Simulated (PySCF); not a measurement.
C13H14Hf: NMR shielding calculation

The run: NMR shielding calculation of C13H14Hf (Hf(C7H7)(C5H4Me)). Method and program: PBE0/ANO-RCC-VDZP GIAO NMR shielding, spin-free X2C, Gaussian nuclei, gas phase (PySCF 2.14.0).

The geometry comes from this level: GFN2-xTB, altered. It belongs to a series of runs on one base structure; here: basis ANO-RCC-VDZP; scale 1.02. Figures and captions count atoms from 1; the log counts them from 0 in places.

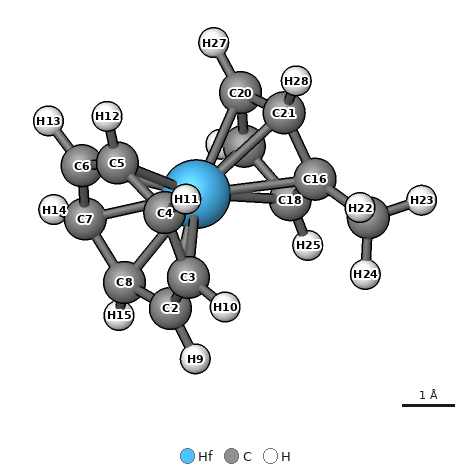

Figure 1. The structure as given in the input (ball-and-stick view, seen at a tilt; atoms are numbered from 1 in the order of the input). Sticks mark near contacts. Bond lengths as drawn: C–C 1.44 to 1.53 Å, C–H 1.10 to 1.11 Å and C–Hf 2.29 to 2.33 Å.

Input file:
```
{"job": {"kind": "hnmr", "xc": "PBE0", "basis": "ANO-RCC-VDZP", "rel": "sf"}, "charge": 0, "multiplicity": 1}
Hf     0.040933     0.350248     0.159987
C     -1.388914    -0.538478     1.717374
C     -0.182172    -1.331069     1.703298
C      1.189677    -0.880872     1.718588
C      1.692772     0.471913     1.751422
C      0.949620     1.708633     1.772097
C     -0.481705     1.898750     1.771240
C     -1.521728     0.898722     1.749790
H     -2.337636    -1.107924     1.698218
H     -0.327726    -2.427600     1.675391
H      1.956941    -1.678155     1.699575
H      2.794657     0.573883     1.750983
H      1.556775     2.633732     1.784898
H     -0.826373     2.950034     1.783174
H     -2.558741     1.284568     1.747780
C     -0.100123    -0.842836    -1.822536
C     -0.282010    -2.355007    -1.927474
C     -1.157547     0.147492    -1.817181
C     -0.549505     1.459885    -1.805278
C      0.883942     1.287036    -1.804003
C      1.162596    -0.132223    -1.814611
H      0.560194    -2.888283    -1.437149
H     -0.308101    -2.664475    -2.997413
H     -1.237066    -2.670503    -1.455989
H     -2.234432    -0.064658    -1.913347
H     -1.083362     2.419348    -1.891141
H      1.630817     2.092244    -1.887806
H      2.158208    -0.594405    -1.909879
```

The first line tells a small driver script what to run in PySCF; the rest is the geometry in Å.

Machine: 1 CPU thread, shared host.

Run as:
```bash
OMP_NUM_THREADS=1 python <driver script> task.json out
```

Log:
```
spin-free SCF
coarse grid: 110792 points
cycle   1  E = -15581.4121861258  dE =  2.953e+00  |g| = 8.774e-01  |ddm| = 7.756e+00
cycle   2  E = -15581.3023746276  dE =  1.098e-01  |g| = 1.453e+00  |ddm| = 1.608e+00
cycle   3  E = -15581.5173391234  dE = -2.150e-01  |g| = 2.489e-01  |ddm| = 1.017e+00
cycle   4  E = -15581.5286255925  dE = -1.129e-02  |g| = 5.997e-02  |ddm| = 3.254e-01
cycle   5  E = -15581.5293362024  dE = -7.106e-04  |g| = 2.786e-02  |ddm| = 1.034e-01
cycle   6  E = -15581.5295492030  dE = -2.130e-04  |g| = 5.123e-03  |ddm| = 3.945e-02
cycle   7  E = -15581.5295548121  dE = -5.609e-06  |g| = 1.778e-03  |ddm| = 6.122e-03
final grid: 236288 points
cycle   8  E = -15581.5246405860  dE =  1.181e-06  |g| = 3.327e-03  |ddm| = 6.649e-03
cycle   9  E = -15581.5246350439  dE =  5.542e-06  |g| = 6.772e-03  |ddm| = 9.822e-03
cycle  10  E = -15581.5246424674  dE = -7.423e-06  |g| = 5.612e-04  |ddm| = 6.489e-03
cycle  11  E = -15581.5246425117  dE = -4.431e-08  |g| = 1.013e-04  |ddm| = 5.254e-04
cycle  12  E = -15581.5246425141  dE = -2.430e-09  |g| = 1.724e-05  |ddm| = 1.325e-04
converged SCF energy = -15581.5246425141
check of the scalar solution
cycle   1  E = -15581.5246425140  dE = -1.558e+04  |FDS-SDF| = 1.724e-05
cycle   2  E = -15581.5246425140  dE =  2.910e-11  |FDS-SDF| = 2.723e-05
converged, E = -15581.5246425140

Field gradients (au) and densities at the nuclei (bohr^-3)
atom        Vxx        Vyy        Vzz        centre      nuclear mean
  0 Hf    -1.0344    -1.0692     2.1036    1449504.252    1290169.410
  1 C     -0.0135    -0.0528     0.0662        131.745        131.744
  2 C     -0.0080    -0.0535     0.0615        131.741        131.740
  3 C     -0.0139    -0.0529     0.0668        131.745        131.744
  4 C     -0.0133    -0.0551     0.0684        131.747        131.745
  5 C     -0.0121    -0.0542     0.0663        131.746        131.745
  6 C     -0.0120    -0.0542     0.0662        131.746        131.745
  7 C     -0.0130    -0.0549     0.0678        131.746        131.745
  8 H     -0.1255    -0.1581     0.2836          0.437          0.437
  9 H     -0.1255    -0.1585     0.2840          0.437          0.437
 10 H     -0.1256    -0.1580     0.2836          0.437          0.437
 11 H     -0.1255    -0.1580     0.2835          0.437          0.437
 12 H     -0.1254    -0.1581     0.2835          0.437          0.437
 13 H     -0.1255    -0.1583     0.2838          0.437          0.437
 14 H     -0.1256    -0.1582     0.2837          0.437          0.437
 15 C     -0.0599    -0.0885     0.1484        131.741        131.740
 16 C     -0.0460    -0.0519     0.0979        131.832        131.830
 17 C     -0.0364    -0.0917     0.1281        131.779        131.778
 18 C     -0.0413    -0.1023     0.1436        131.795        131.794
 19 C     -0.0418    -0.1025     0.1443        131.795        131.794
 20 C     -0.0364    -0.0918     0.1282        131.779        131.778
 21 H     -0.1322    -0.1410     0.2732          0.438          0.438
 22 H     -0.1320    -0.1375     0.2695          0.437          0.437
 23 H     -0.1322    -0.1411     0.2733          0.438          0.438
 24 H     -0.1333    -0.1557     0.2890          0.434          0.434
 25 H     -0.1342    -0.1552     0.2895          0.435          0.435
 26 H     -0.1341    -0.1551     0.2892          0.435          0.435
 27 H     -0.1334    -0.1557     0.2890          0.434          0.434
without picture change
  0 Hf                           2.2102                   3384590.723

Core orbital energies (eV)
atom   shell        mean    spread
  0 Hf 1s       -65215.304   0.000
  0 Hf 2s       -11187.688   0.000
  0 Hf 3s        -2563.990   0.000
  0 Hf 4s         -522.379   0.000
  0 Hf 5s          -68.551   0.000
  0 Hf 2p        -9853.099   0.034
  0 Hf 3p        -2161.217   0.095
  0 Hf 4p         -388.885   0.191
  0 Hf 5p          -36.793   1.455
  0 Hf 3d        -1669.882   0.075
  0 Hf 4d         -212.155   0.192
  0 Hf 4f          -17.923   0.285

vertical triplet (scalar unrestricted SCF): 2.450 eV

Shielding tensors (ppm)
atom      isotropic    diamagn.    paramagn.     s11        s22        s33       span
  0 Hf     6289.06     8572.91    -2283.86    5493.36    5510.26    7863.54    2370.18
  1 C       111.60      253.21     -141.61      46.87     110.61     177.32     130.46
  2 C       109.73      253.57     -143.83      51.50     100.02     177.69     126.19
  3 C       111.43      253.21     -141.78      46.66     110.28     177.34     130.68
  4 C       110.64      253.12     -142.48      46.72     108.40     176.81     130.09
  5 C       112.45      253.18     -140.73      48.81     111.46     177.09     128.29
  6 C       112.34      253.19     -140.85      48.70     111.22     177.10     128.40
  7 C       110.70      253.13     -142.43      46.82     108.43     176.86     130.04
  8 H        25.65       33.45       -7.80      18.71      23.85      34.38      15.67
  9 H        26.21       33.97       -7.76      19.44      24.68      34.51      15.07
 10 H        25.65       33.46       -7.81      18.72      23.87      34.36      15.64
 11 H        25.81       32.73       -6.93      18.50      24.08      34.84      16.34
 12 H        25.82       32.27       -6.45      18.55      23.94      34.98      16.44
 13 H        25.83       32.28       -6.45      18.55      23.95      34.99      16.44
 14 H        25.81       32.72       -6.91      18.51      24.08      34.85      16.35
 15 C        73.39      253.22     -179.83      25.17      29.42     165.58     140.41
 16 C       168.23      242.36      -74.13     152.00     161.68     190.99      38.99
 17 C        85.99      253.85     -167.86      23.52      68.97     165.48     141.96
 18 C        88.60      253.41     -164.81      29.66      63.61     172.54     142.88
 19 C        88.53      253.41     -164.88      29.41      63.63     172.56     143.15
 20 C        85.92      253.82     -167.90      23.50      68.69     165.58     142.08
 21 H        29.01       31.79       -2.78      23.19      28.12      35.71      12.52
 22 H        28.95       26.53        2.42      23.45      24.32      39.10      15.65
 23 H        29.01       31.74       -2.72      23.25      28.06      35.73      12.49
 24 H        25.42       34.18       -8.76      21.45      22.60      32.21      10.76
 25 H        25.44       33.07       -7.63      20.47      22.65      33.21      12.74
 26 H        25.43       33.07       -7.63      20.46      22.65      33.19      12.74
 27 H        25.42       34.17       -8.75      21.47      22.59      32.20      10.74
```

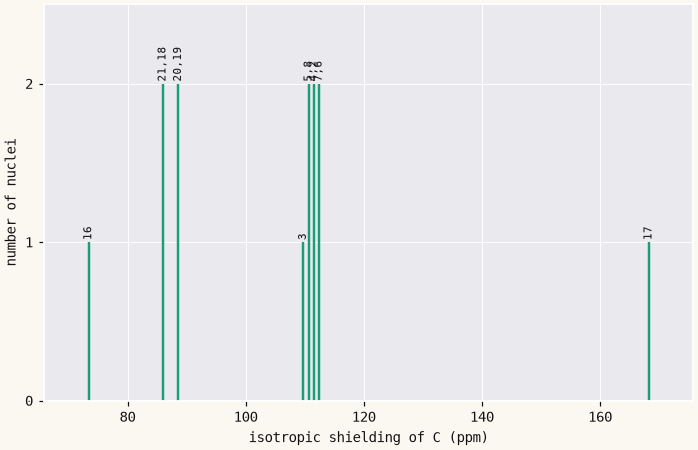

Figure 2. Isotropic shieldings of the carbon nuclei in this fixed geometry, labelled by atom number; shielding grows to the right, so chemical shift grows to the left. The least shielded is C16 (73.4 ppm), the most shielded C17 (168.2 ppm).

Results in brief:

| quantity | value |
| --- | --- |
| outcome | converged |
| total energy | −15581.524643 hartree |
| HOMO | −4.96 eV |
| LUMO | −0.60 eV |
| dipole moment | 2.20 D |
| isotropic shielding, Hf | 6289.1 ppm |
| isotropic shielding, C | 73.4 to 168.2 ppm |
| isotropic shielding, H | 25.4 to 29.0 ppm |
| wall time | 20 min |
| peak memory | 2.2 GiB |

Remarks:

Settings chosen away from the usual ones: basis ANO-RCC-VDZP; scale 1.02.

Hardware used: one thread of Intel Xeon at 2.5 GHz. The machine was shared with other jobs.
